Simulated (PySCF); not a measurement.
## Electronic structure of C6H14OSSi in real space

```yaml
atoms:
  - { symbol: C, position_ang: [-1.8028, -1.0211, 1.0676] }
  - { symbol: C, position_ang: [-1.3312, -0.7177, -0.3539] }
  - { symbol: C, position_ang: [-2.3903, 0.0582, -1.1347] }
  - { symbol: C, position_ang: [-0.0347, 0.0454, -0.3356] }
  - { symbol: Si, position_ang: [0.0682, 1.7880, 0.4460] }
  - { symbol: C, position_ang: [1.0401, -0.5191, -0.8596] }
  - { symbol: S, position_ang: [2.5981, 0.3588, -0.8909] }
  - { symbol: C, position_ang: [3.3213, -0.5144, 0.5721] }
  - { symbol: O, position_ang: [2.2229, 1.7073, -0.4070] }
  - { symbol: H, position_ang: [-2.7239, -1.5996, 1.0383] }
  - { symbol: H, position_ang: [-1.0496, -1.5975, 1.6013] }
  - { symbol: H, position_ang: [-1.9859, -0.1014, 1.6141] }
  - { symbol: H, position_ang: [-1.1671, -1.6764, -0.8664] }
  - { symbol: H, position_ang: [-3.3068, -0.5247, -1.2011] }
  - { symbol: H, position_ang: [-2.0372, 0.2653, -2.1426] }
  - { symbol: H, position_ang: [-2.6095, 1.0012, -0.6443] }
  - { symbol: H, position_ang: [0.8936, 1.7729, 1.6547] }
  - { symbol: H, position_ang: [0.1146, 2.8387, -0.5605] }
  - { symbol: H, position_ang: [-1.2835, 1.9738, 1.0383] }
  - { symbol: H, position_ang: [1.0794, -1.4915, -1.3295] }
  - { symbol: H, position_ang: [3.4421, -1.5618, 0.3205] }
  - { symbol: H, position_ang: [2.6519, -0.3918, 1.4155] }
  - { symbol: H, position_ang: [4.2855, -0.0657, 0.7866] }
```

Geometry: GFN2-xTB.

Theory: PySCF, PBE0/pcSseg-1, SCF density, gas phase, non-relativistic.

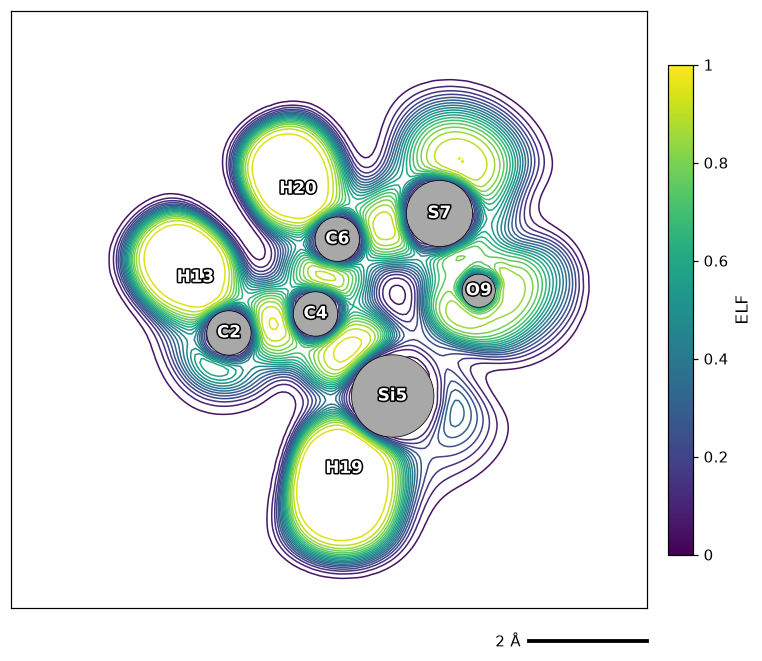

Figure 1. ELF on the plane of atoms C4, C6 and S7. Grey discs cover the atomic cores.

**What do the fields say about this system?**

- Atoms in the plane: C, Si, S, O and H.
- C–C (1.32 Å): the ELF peaks at about 0.90 between the atoms: a short, multiple covalent bond.
- S–O (1.48 Å): the ELF peaks at about 0.80 between the atoms: a short, strongly polar bond.
- C–S (1.79 Å): the ELF peaks at about 0.95 between the atoms (localised, covalent bonding).
- C–Si (1.91 Å): the ELF peaks at about 0.95 between the atoms: a shared electron pair.
- C–H (1.08 Å): the ELF climbs to about 1 towards the hydrogen, as it does in any bond to H: a covalent bond by its length.
- The ELF also peaks beside O9 and S7, away from the bonds: lone-pair regions.

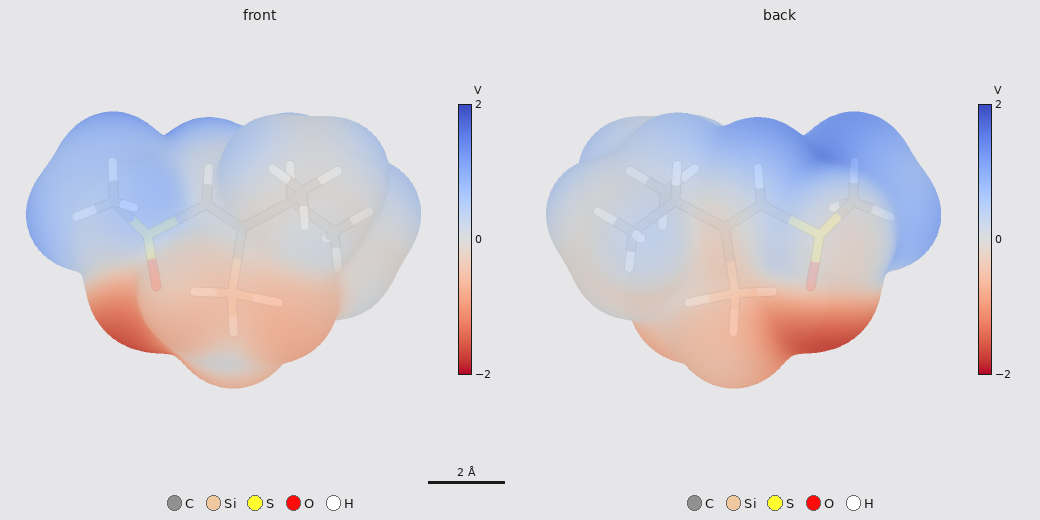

Figure 2. The molecular electrostatic potential painted on the density surface at 0.001 e/bohr³, seen from the front and from behind; the colour scale runs from red (negative) to blue (positive).

**Where is the surface potential most negative and most positive?**

The most negative region (about −1.6 V, or −37 kcal/mol for a unit charge) lies over O9, the most positive (about +1.3 V, or +30 kcal/mol for a unit charge) over C6, S7, H20 and H21. O9 is a likely acceptor of a hydrogen bond.

**What dipole moment does the calculation give?**

Its dipole moment is 4.25 D.

Run time: the PBE0/pcSseg-1 NMR shielding run behind this (23 atoms in its input) needed 2.2 min of wall time on one thread of Arm Neoverse N1, with a peak memory of 1.1 GiB. The host was shared, so the time is rough.
